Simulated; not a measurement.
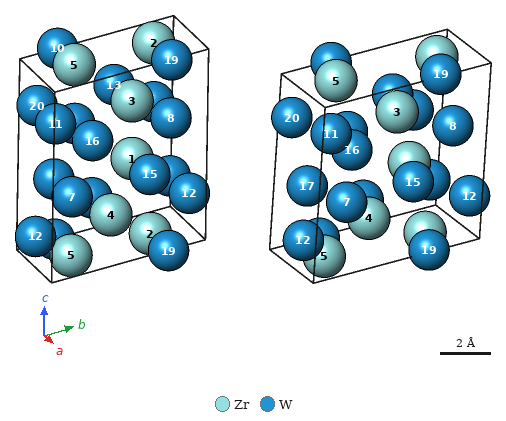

Two geometries of solid ZrW3 (a generated structure, set up in P1) (coarse preliminary run), drawn at one scale. One is the start of a relaxation, the other its converged end. The picture is a spheres-only view of the cell of the calculation, seen slightly off an axis.

Method: DFT PBE, scalar-relativistic, plane waves, PAW. Settings: plane-wave cutoff 420 eV; k-point mesh 2 × 2 × 2; occupations gaussian; smearing width 0.1 eV; mesh shifted by (0.5, 0.5, 0.5); no spin polarisation; cell and atoms relaxed; force threshold 0.04 eV/Å; at most 50 steps.

**Which geometry has the lower energy?**

The left one is the relaxed one. Case: elements placed on the hcp lattice at random. The energy falls by 531 meV per atom in 9 accepted moves (10 points after the start). Largest force component: 1.5 eV/Å at the start, 0.016 eV/Å at the end. The pressure goes from −3.13 to −0.01 GPa. At 1 point the geometry stayed and the basis and grid were re-selected for the new cell (energy shift of less than 0.05 meV per atom at most each time). The largest moves relative to the cell, 0.47 Å, are those of W atoms. By element the largest moves are W 0.47 Å, Zr 0.42 Å. The drawn cell changes as follows: a 6.974 → 6.604 Å (−5.3 %), b 6.974 → 6.514 Å (−6.6 %), c 7.825 → 8.386 Å (+7.2 %), α 76.1° → 78.7°, β 76.1° → 78.4°, γ 85.5° → 90.1°; the volume changes by −3.4 %. Some distances before and after: W–Zr 4.214 → 3.214 Å, W–Zr 4.157 → 3.173 Å, W–W 4.148 → 3.168 Å, W–Zr 4.141 → 3.216 Å. New bonds form, among them: W–W (4.12 → 3.21 Å), W–W (4.15 → 3.17 Å), W–Zr (4.14 → 3.22 Å), W–Zr (4.14 → 3.25 Å). The space group stays P1 (No. 1). Cost: 110 s on 4 threads of Arm Neoverse V2, on a shared host, peak memory 1.3 GiB.

Limits of the set-up: the k-point mesh is coarse for a cell with partly filled bands.
